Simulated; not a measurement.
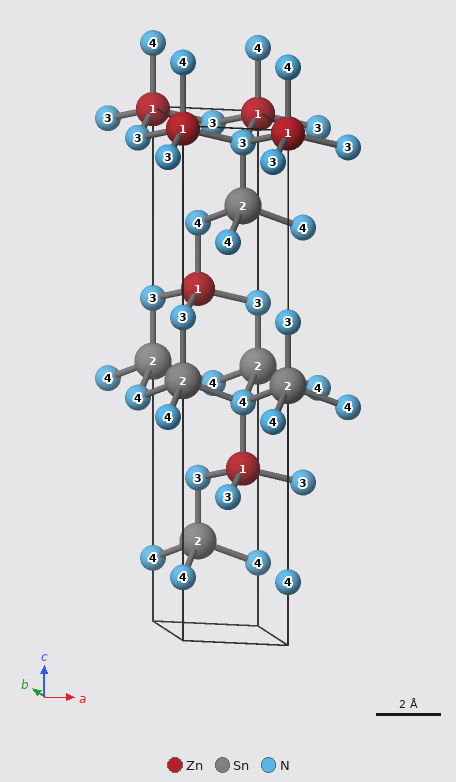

The structure (ball-and-stick view of the cell 3 times as large as that of the calculation, set on its symmetry axes, seen slightly off an axis; bonded neighbours outside the cell are drawn too; atoms are numbered from 1 in the order of the input). An atom can appear more than once, as a periodic image.

## ZnSnN2: Wannier-function calculation

ZnSnN2 (R3m, 4 atoms in the cell), computed with maximally localised Wannier functions of r2SCAN bands, plane waves, PAW, no spin polarisation.

The structure was built on a prototype by a generator; it need not be a known phase. The geometry comes from this level: r2SCAN. It belongs to a series of runs on one base structure; here: anion p. Figures and captions count atoms from 1; the log counts them from 0 in places.

## The input
```yaml
crystal:
  lattice:
    - [1.6938911205, 0.9779684944, 5.4691800159]
    - [-1.6938911205, 0.9779684944, 5.4691800159]
    - [0.0, -1.9559369888, 5.4691800159]
  atoms:
    - { symbol: Zn, position: [1.0054824422, 0.0054824422, 0.0054824422] }
    - { symbol: Sn, position: [0.4950926467, 0.4950926467, 0.4950926467] }
    - { symbol: "N", position: [0.3722977454, 0.3722977454, 0.3722977454] }
    - { symbol: "N", position: [0.8771271658, 0.8771271658, 0.8771271658] }
kpoints:
  mp_grid: { grid: [8, 8, 8] }
  band_path:
    path:
      - [[0.0, 0.0, 0.0], [-0.5, -0.5, -0.5], [-0.5, -0.1879830750817, -0.8120169249183]]
      - [[-0.1879830750817, 0.1879830750817, -0.5], [2.893665186732e-17, -4.174234105409e-17, -0.5], [0.0, 0.0, 0.0], [8.984618178877e-17, 0.3439915375409, -0.3439915375409]]
      - [[-0.3439915375409, -3.516516515481e-17, -0.6560084624591], [-0.5, -8.348468210818e-17, -0.5], [0.0, 0.0, 0.0]]
    npoints: 10
hamiltonian:
  xc: r2scan
scf:
  occupations: { method: fermi_dirac, width: 0.02 }
  n_extra_bands: 6
output:
  forces: false
  stress: false
  eigenvalues: true
  wannier:
    kmesh: [6, 6, 6]
    projections: [{ species: "N", l: p, shell: 2 }]
    minimise: true
    write_hr: true
    conv_tol: 1.0e-08
    max_iter: 3000
  write_density: true
  write_potential: true
  elf: true
  volumetric_format: npy
```

## File wannier.win
```
! dft wannier90 interface
! projections by site (counted from 0) and shell: 2 2P, 3 2P
! states of the run's bands (counted from 1): combinations of 8-19
! their least projectability: 0.6517
num_bands = 6
num_wann  = 6
num_iter  = 2000
conv_tol = 1e-8
conv_window = 5
guiding_centres = true
ws_search_size = 3 2 2
write_hr = true

begin unit_cell_cart
Ang
       1.6938911205012197       0.9779684943992959             5.4691800159
      -1.6938911205012197       0.9779684943992959             5.4691800159
                      0.0      -1.9559369887985918             5.4691800159
end unit_cell_cart

begin atoms_frac
Zn              1.0054824422             0.0054824422             0.0054824422
Sn              0.4950926467             0.4950926467             0.4950926467
N               0.3722977454             0.3722977454             0.3722977454
N               0.8771271658             0.8771271658             0.8771271658
end atoms_frac

mp_grid = 6 6 6
```

Machine: 4 threads of Intel Xeon (Granite Rapids), 32 GiB of memory available, shared host.

Launch command:
```bash
dft run input.yaml --threads 4 --pin off --max-ram 3686MiB --backend cpu --events-out ev --progress --plain --runs-dir out
```

## The program's output
```
basis.fft_grid_basis auto: the FFT boxes are laid along the combinations [[1, -1, 0], [0, 1, 0], [0, -1, 1]] of the cell's own vectors, 3.388, 5.808 and 3.388 Å long. The dense box has 25×45×25 points. Along the cell's own vectors, as sized, it would have 45×45×45, 3.24 times as many. Of the 6 symmetry operations that the crystal satisfies within crystal.symmetry.tolerance (time reversal apart; of a slab, those that keep its plane) the dense box along the cell's own vectors carries 6, and the one as laid loses 4 of those. basis.fft_grid_basis: typed keeps the cell's own vectors: state it where this run's energies or levels are differenced outside the engine with another run's, or held beside a run that keeps those vectors. Those combinations have planes normal to reciprocal vector 3, as the cell's own vectors have. Each planar average written beside output.write_density, output.write_potential has a row for each plane of the box: 25. The volumetric files lie along those combinations, not along the cell's own vectors: a cube or XSF file states them, and fields.json those of NumPy files.
scf.n_extra_bands = 6 over 18 filled bands (N_el = 36.0): the run solves 24 bands
Engine: dft, x86_64-unknown-linux-gnu
Pseudopotentials: kind: paw
Pseudopotential: Zn, paw, valence charge 12, recommended cutoff 500 eV (meta_gga), Zn.paw
Pseudopotential: Sn, paw, valence charge 14, recommended cutoff 500 eV (meta_gga), Sn.paw
Pseudopotential: N, paw, valence charge 5, recommended cutoff 500 eV (meta_gga), N.paw
Functional definition: r2SCAN
  parameter k0 = 0.174
  parameter k1 = 0.065
  parameter a1 = 4.9479
  exchange = r2scan_x(k0 = k0, k1 = k1, a1 = a1)
  correlation = r2scan_c
Crystal: 4 atoms, lattice volume = 54.361 Å³
Basis set: ecut = 500 eV, 1399 PW (Γ), FFT grids on a1−a2, a2, −a2+a3, exchange–correlation on 100×180×100 points (64 copies of the dense FFT grid, shifted against one another)
Bands: 24, of which v1, the nominal top of the filled ones, is band 18 counted from 1 (17 counted from 0)
Symmetry: 6 space group operations
Space group: R3m (ITA 160), of the structure as read, at distance tolerance 3.8e-5 Å
k-points: 65 of 512 (time reversal used)
Non-local potential: Zn, projectors of the file, l = 0: 2, l = 1: 2, l = 2: 3, l = 3: 1
Non-local potential: Sn, projectors of the file, l = 0: 2, l = 1: 2, l = 2: 2, l = 3: 2
Non-local potential: N, projectors of the file, l = 0: 2, l = 1: 2, l = 2: 1
PAW form: soft (Blöchl's): semilocal exchange-correlation on the pseudo side does not see the compensation charge
PAW frozen core: Zn, regenerated for the run's functional (the file was generated under x = pbe(κ = 0.804, μ = 0.2195149727645171), c = pbe(β = 0.06672455060314922))
PAW frozen core: Sn, regenerated for the run's functional (the file was generated under x = pbe(κ = 0.804, μ = 0.2195149727645171), c = pbe(β = 0.06672455060314922))
PAW frozen core: N, regenerated for the run's functional (the file was generated under x = pbe(κ = 0.804, μ = 0.2195149727645171), c = pbe(β = 0.06672455060314922))
PAW one-centre angular grid: Zn, 590 points (default); XC on 261 of its mesh's 2673 points in the sphere
PAW one-centre angular grid: Sn, 590 points (default); XC on 249 of its mesh's 2787 points in the sphere
PAW one-centre angular grid: N, 302 points (default); XC on 160 Gauss nodes
Initial density: superposition of atomic densities (neutral atoms: chi_scale 0, normalization atom), corrected by the library's trained network
Initial wavefunctions: pseudopotential atomic-orbital guess
Functional: x = r2scan, c = r2scan; τ floored in thin density (d = 2e-4 eV/Å³)
SCF iter   1: F=—  HF=-10133.788068 eV  |F-HF|=—  |Δ(HF+E_count)|=         —  Δρ=1.66e-2  dr2=9.85e-2  dr2_τ=1.41e-1  ethr=1.77e-3  ⟨swp⟩=6.0  Hψ=7917  notcnv=0
preconditioner: auto → Kerker (q_TF=auto, 2.547 Å⁻¹)  [metal: Δε(μ)=0.020 eV  Ē_g=17.250 eV  σ=0.020 eV  W_gap=0.24  n_scr=16 (ndim 8)  ℏωp=30.2 eV  f_vac=0.006  D(μ)=0.34/eV (n_scr^D=0)]
SCF iter   2: F=—  HF=-10133.817274 eV  |F-HF|=—  |Δ(HF+E_count)|=   2.92e-2  Δρ=5.05e-3  dr2=1.73e-2  dr2_τ=4.99e-4  ethr=2.74e-4  ⟨swp⟩=2.0  Hψ=3036  notcnv=0  defer=101
SCF iter   3: F=—  HF=-10133.813624 eV  |F-HF|=—  |Δ(HF+E_count)|=   3.65e-3  Δρ=4.44e-3  dr2=1.17e-2  dr2_τ=9.28e-5  ethr=4.81e-5  ⟨swp⟩=2.0  Hψ=2409  notcnv=0  defer=101
SCF iter   4: F=—  HF=-10133.810890 eV  |F-HF|=—  |Δ(HF+E_count)|=   2.73e-3  Δρ=1.10e-3  dr2=1.13e-3  dr2_τ=2.75e-5  ethr=3.26e-5  ⟨swp⟩=2.8  Hψ=2440  notcnv=0  defer=101
SCF iter   5: F=—  HF=-10133.810943 eV  |F-HF|=—  |Δ(HF+E_count)|=   5.31e-5  Δρ=5.69e-4  dr2=4.60e-4  dr2_τ=2.34e-5  ethr=3.15e-6  ⟨swp⟩=2.1  Hψ=2104  notcnv=0  defer=101
SCF iter   6: F=—  HF=-10133.810831 eV  |F-HF|=—  |Δ(HF+E_count)|=   1.12e-4  Δρ=1.89e-4  dr2=6.53e-5  dr2_τ=2.65e-6  ethr=1.28e-6  ⟨swp⟩=2.3  Hψ=2385  notcnv=0  defer=99
SCF iter   7: F=—  HF=-10133.810823 eV  |F-HF|=—  |Δ(HF+E_count)|=   8.46e-6  Δρ=1.11e-4  dr2=1.27e-5  dr2_τ=2.10e-7  ethr=1.81e-7  ⟨swp⟩=2.5  Hψ=2766  notcnv=0  defer=99
SCF iter   8: F=—  HF=-10133.810823 eV  |F-HF|=—  |Δ(HF+E_count)|=   1.87e-7  Δρ=5.11e-5  dr2=2.65e-6  dr2_τ=6.69e-8  ethr=3.53e-8  ⟨swp⟩=2.6  Hψ=2368  notcnv=0  defer=99
SCF iter   9: F=—  HF=-10133.810823 eV  |F-HF|=—  |Δ(HF+E_count)|=   1.19e-7  Δρ=1.60e-5  dr2=2.31e-7  dr2_τ=4.95e-9  ethr=7.37e-9  ⟨swp⟩=2.9  Hψ=2391  notcnv=0  defer=99
SCF iter  10: F=-10133.810823 eV  HF=-10133.810823 eV  |F-HF|=2.86e-8  |Δ(HF+E_count)|=   2.11e-9  Δρ=6.67e-6  dr2=5.57e-8  dr2_τ=1.99e-9  ethr=2.78e-10  ⟨swp⟩=7.4  Hψ=4686  notcnv=0
SCF 1 converged in 10 iterations: F = -10133.810823 eV  dr2 = 5.57e-8
  greatest PAW one-centre occupation: 0.992 electrons in one spin orbital (limit 2), on the Sn atom at site 1 (counted from 0), in its partial waves of l = 2
```

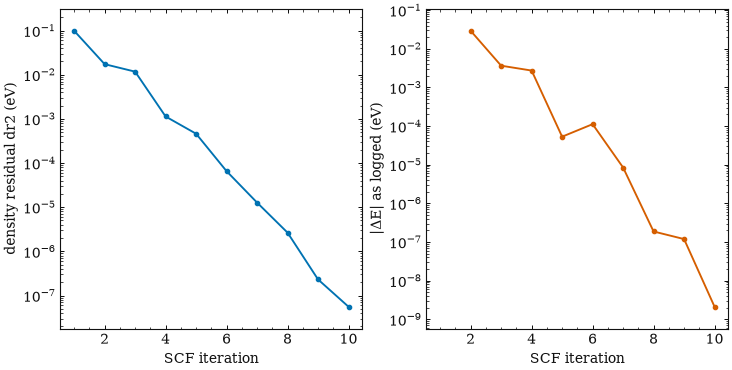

Convergence of the self-consistent field: density residual dr2 and size of the energy change against the SCF iteration. The residual falls at every step.

```
NSCF: frozen V_eff on 73 k-points
NSCF: frozen V_eff on 34 k-points
the Wannier pass solved 34 of the 216 points of its mesh, and has the states at the others by symmetry: states obtained by the crystal's operations at points that were solved too leave a residual of 1.66e-13 eV (read by the count's bands and the next), within 5.56e-6 eV
NSCF: frozen V_eff on 34 k-points
the Wannier pass solved 34 of the 216 points of its mesh, and has the states at the others by symmetry: states obtained by the crystal's operations at points that were solved too leave a residual of 2.68e-13 eV (read by the count's bands and the next), within 5.56e-6 eV
SCF converged after 10 iterations
Free energy (F): -10133.810823 eV
Harris-Foulkes:  -10133.810823 eV  (|F-HF|=2.86e-8)
Internal energy: -10133.810422 eV  (E = F + TS)
E sigma→0 (E₀):  -10133.810622 eV
Entropy (-TS):   -0.000400 eV (-0.100 meV/atom)
Fermi energy:    10.251674 eV
--- Per-component energies (eV) ---
  E_band       = -25.451446
  E_kinetic    = 577.291710
  E_local      = -2849.414971  (includes V_loc(G=0)·N_el)
  E_nonlocal   = 679.024718
  E_hartree    = 1348.626625
  E_xc         = -615.400680
  E_vxc        = -324.019707  (∫ρ·V_xc dr)
  E_paw        = -6274.270959  (= ΣΔE_a)
  E_vpaw       = -824.629294  (= ΣTr[D̂ρ^β])
  E_aug_tail   = -0.000005  (compensation charges beyond the density's cutoff)
  E_vtau       = 19.043584  (kinetic-family band-sum trace: ∫τ·v_τ [+ j·A + Jᵃ·Aᵃ] dr)
  E_ewald      = -3000.160432
  E_core_change = 0.493572  (= ΣΔE_core)
  E_smearing   = -0.000400  (= −TS)
  E_closure    = 0.000000  (closes the sum)
  Σ components = -10133.810823   (vs F -10133.810823, Δ=0.00e0)
--- Band table (eV; the first three rows and the last of 65) ---
  k-point 0: bands = ["-12.6186", "-12.5354", "-12.5354", "-12.2787", "-12.2787", "-7.3896", "-4.5519", "2.6072", "3.9135", "3.9135", "4.2036", "4.6003", "4.6003", "7.3990", "7.3990", "9.2742", "9.4876", "10.2603", "10.2603", "13.6214", "17.3456", "17.7079", "17.7079", "20.2299"]
  k-point 1: bands = ["-12.6282", "-12.5301", "-12.5100", "-12.2948", "-12.2813", "-7.1841", "-4.4810", "2.7611", "3.8951", "3.9646", "4.2316", "4.5573", "4.5937", "6.3750", "7.2028", "8.9613", "9.2719", "10.0283", "10.7898", "14.4081", "16.3328", "17.8161", "17.9720", "19.9777"]
  k-point 2: bands = ["-12.6776", "-12.4945", "-12.4496", "-12.3291", "-12.2857", "-6.6143", "-4.3252", "2.9692", "3.8885", "4.0762", "4.1645", "4.3606", "4.5970", "5.3289", "6.7730", "7.6707", "8.6566", "9.4900", "12.0559", "14.7313", "16.2924", "17.5397", "18.4918", "19.2626"]
  k-point 64: bands = ["-12.6175", "-12.5354", "-12.5354", "-12.2785", "-12.2785", "-7.1976", "-4.9776", "2.7664", "3.8958", "3.8958", "4.5978", "4.5978", "6.0126", "6.2935", "7.4790", "7.4790", "10.1329", "10.1329", "11.0742", "13.5161", "17.6051", "17.9746", "17.9746", "18.5020"]
Wannier search: line search 1 of at most 3000: gauge-dependent spread (as the search counts it) 0.4475331 Å², largest recent change 2.0e-1 Å² and fall left 2.0e-4 Å² against conv_tol 1.0e-8 Å², 0 stops escaped
WARN: [file] 12 periodic images of 12 elements of H(R) lie 4.88e-4 to 1.95e-3 Å beyond their element's nearest image, near the 9.77e-4 Å window within which an element is shared among its images; whether they share it moves the interpolated H(k) by 2.6e-3 eV (Frobenius norm, root mean square over the Brillouin zone); at the model's own mesh points H(k) does not change
```

## File rho_z.tsv
```
# z_ang	rho[e/angstrom^3]
# format = dft-planar-average/11
# lattice	1.693891121	0.977968494	5.469180016
# lattice	-1.693891121	0.977968494	5.469180016
# lattice	0.000000000	-1.955936989	5.469180016
# sites	4
# site	30	1.693891121	0.977968494	5.559133406
# site	50	0.000000000	0.000000000	8.123252428
# site	7	0.000000000	0.000000000	6.108490167
# site	7	0.000000000	0.000000000	14.391499100
0.000000	1.097166e0
0.232336	9.961406e-1
0.464673	7.703302e-1
0.697009	5.564539e-1
0.929346	4.325332e-1
1.161682	3.974783e-1
1.394018	4.227321e-1
1.626355	4.856709e-1
1.858691	5.750445e-1
2.091027	6.842563e-1
2.323364	7.991920e-1
2.555700	8.903700e-1
2.788037	9.233721e-1
3.020373	8.815529e-1
3.252709	7.783669e-1
3.485046	6.485108e-1
3.717382	5.291535e-1
3.949718	4.466033e-1
4.182055	4.104175e-1
4.414391	4.145411e-1
4.646728	4.484111e-1
4.879064	5.137831e-1
5.111400	6.311310e-1
5.343737	8.134080e-1
5.576073	1.009505e0
```

## File v_z.tsv
```
# z_ang	v_es[eV]	v_tot[eV]
# format = dft-planar-average/11
# xc	r2scan
# density_cutoff_ev	2000
# datasets	Zn=:simpson_from_first_knot:soft:shift=0	Sn=:simpson_from_first_knot:soft:shift=0	N=:simpson_from_first_knot:soft:shift=0
# lattice	1.693891121	0.977968494	5.469180016
# lattice	-1.693891121	0.977968494	5.469180016
# lattice	0.000000000	-1.955936989	5.469180016
# sites	4
# site	30	1.693891121	0.977968494	5.559133406
# site	50	0.000000000	0.000000000	8.123252428
# site	7	0.000000000	0.000000000	6.108490167
# site	7	0.000000000	0.000000000	14.391499100
0.000000	4.772827e0	-6.852393e0
0.232336	5.545741e0	-5.980510e0
0.464673	6.277106e0	-5.092013e0
0.697009	6.697265e0	-4.516215e0
0.929346	6.536655e0	-4.510719e0
1.161682	5.951345e0	-5.013112e0
1.394018	5.312671e0	-5.755776e0
1.626355	4.905854e0	-6.406724e0
1.858691	4.869643e0	-6.772473e0
2.091027	5.202108e0	-6.836592e0
2.323364	5.889718e0	-6.524048e0
2.555700	6.851109e0	-5.831813e0
2.788037	7.846299e0	-4.950898e0
3.020373	8.632165e0	-4.044473e0
3.252709	9.041724e0	-3.322201e0
3.485046	9.015711e0	-2.948214e0
3.717382	8.524379e0	-2.989881e0
3.949718	7.620873e0	-3.528456e0
4.182055	6.519477e0	-4.430799e0
4.414391	5.462799e0	-5.411497e0
4.646728	4.641976e0	-6.302820e0
4.879064	4.103589e0	-7.024261e0
5.111400	3.814153e0	-7.512248e0
5.343737	3.804518e0	-7.690056e0
5.576073	4.140534e0	-7.464429e0
```

## File wannier.spreads.toml
```
omega_i_ang2 = 16.185911383174783
omega_d_ang2 = 0.04220822665800474
omega_od_ang2 = 0.4041500660553846
omega_total_ang2 = 16.63226967588817
least_projectability = 0.6517117547204229
b_vectors_match_mmn = true
n_iter = 44
converged = true
rejected_fitted_steps = 1

[[wannier]]
r = [0.05844162659558183, -0.12105434359731122, 6.107163671784944]
spread = 2.5558662627936783

[[wannier]]
r = [-0.07426583176501789, 0.1117171868221922, 6.107126899561895]
spread = 2.555868843347504

[[wannier]]
r = [0.01241856152164403, 0.0073113803858867645, 6.340982612233495]
spread = 2.6188499140041586

[[wannier]]
r = [-0.008958255730091586, 0.00557204592402489, 14.636585196106784]
spread = 2.9543027830057724

[[wannier]]
r = [0.07225103885969664, 0.11656509975665065, 14.258483660337943]
spread = 2.9735286755062873

[[wannier]]
r = [-0.06038273989427908, -0.12391211725420456, 14.258590467239989]
spread = 2.9738531972320175

[[curvature_check]]
after_line_search = 9
omega_tilde_before_ang2 = 0.4464569397308798
krylov_steps = 24
lowest_ritz_value_ang2 = -0.0025178934050639765
residual_ang2 = 5.802868004063091e-14
settled = true
first_negative_step = 5
curvature_along_ang2 = -0.0022142231076279907
angle_rad = 0.12529779966474475
omega_tilde_after_ang2 = 0.4464295341084774
outcome = "escaped"

[[curvature_check]]
after_line_search = 44
omega_tilde_before_ang2 = 0.44635829271338934
krylov_steps = 22
lowest_ritz_value_ang2 = 0.0008926847091873281
residual_ang2 = 5.969390383069303e-12
settled = true
outcome = "no-negative-curvature"
```

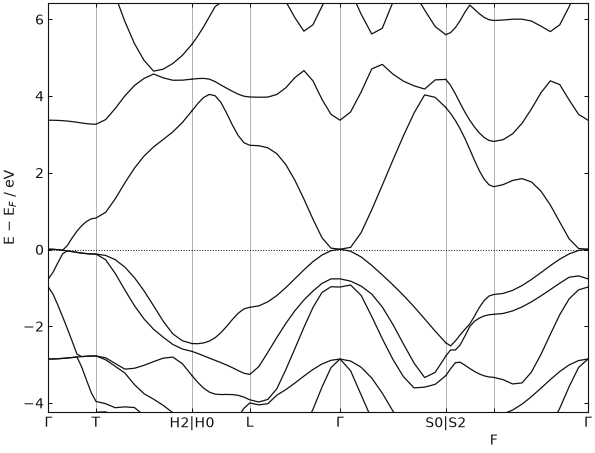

Band structure along Γ–T–H2|H0–L–Γ–S0|S2–F–Γ, with energies from the Fermi level.

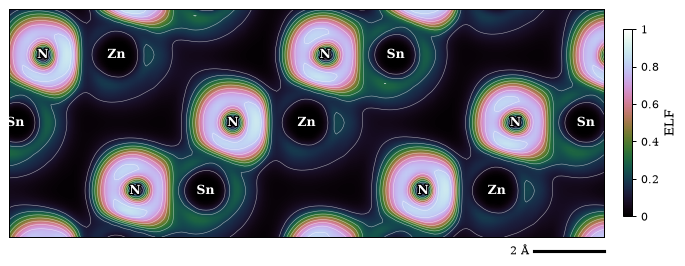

Electron localisation function on the (110) plane of the conventional cell. Atoms in the plane: Zn, Sn and N. Sn–N (2.01 Å): the ELF is about 0.40 at the midpoint. Zn–N (2.03 Å): the ELF is about 0.35 at the midpoint. Zn–N (2.11 Å): the ELF is about 0.30 at the midpoint. Sn–N (2.11 Å): the ELF is about 0.35 at the midpoint. The fields are those of the smooth PAW valence density.

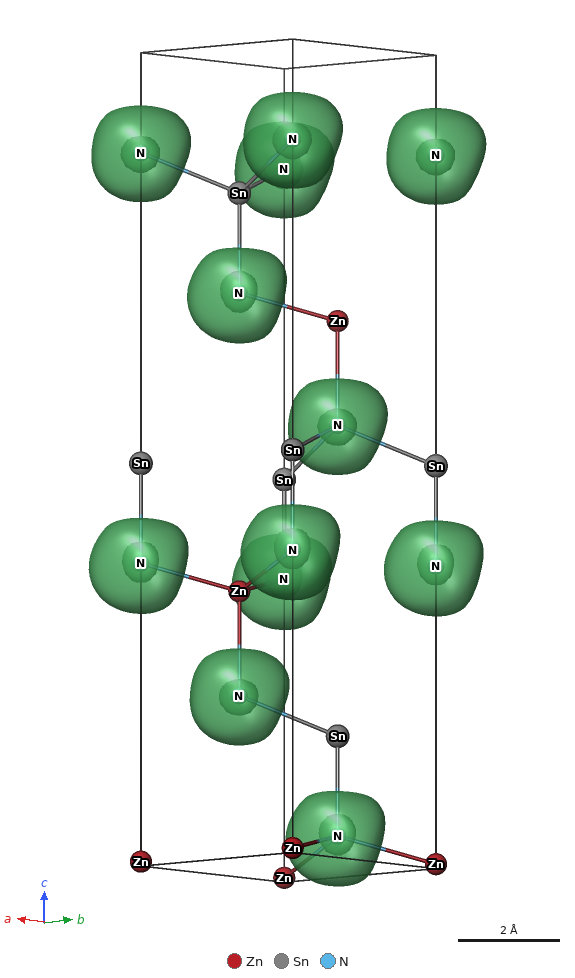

Isosurface of the electron localisation function at 0.6 (green), seen at an oblique angle. Only the valence region is drawn (cores and ρ < 0.01 e/Å³ removed). Sticks mark near contacts. The outline is the cell set on symmetry axes. Along the contacts the grid gives the following. Sn–N (2.01 Å): the ELF is about 0.40 at the midpoint. Zn–N (2.03 Å): the ELF is about 0.35 at the midpoint.

## Summary

| quantity | value |
| --- | --- |
| outcome | converged |
| space group (tolerance 0.01 Å) | R3m (160) |
| electrons treated | 36 |
| free energy | −10133.8108 eV |
| total spread of the Wannier functions | 16.632 Å² |
| Fermi energy | 10.252 eV |
| band gap | none (metallic) |
| wall time | 5.7 s (CPU time 21 s) |
| peak memory | 0.62 GiB |
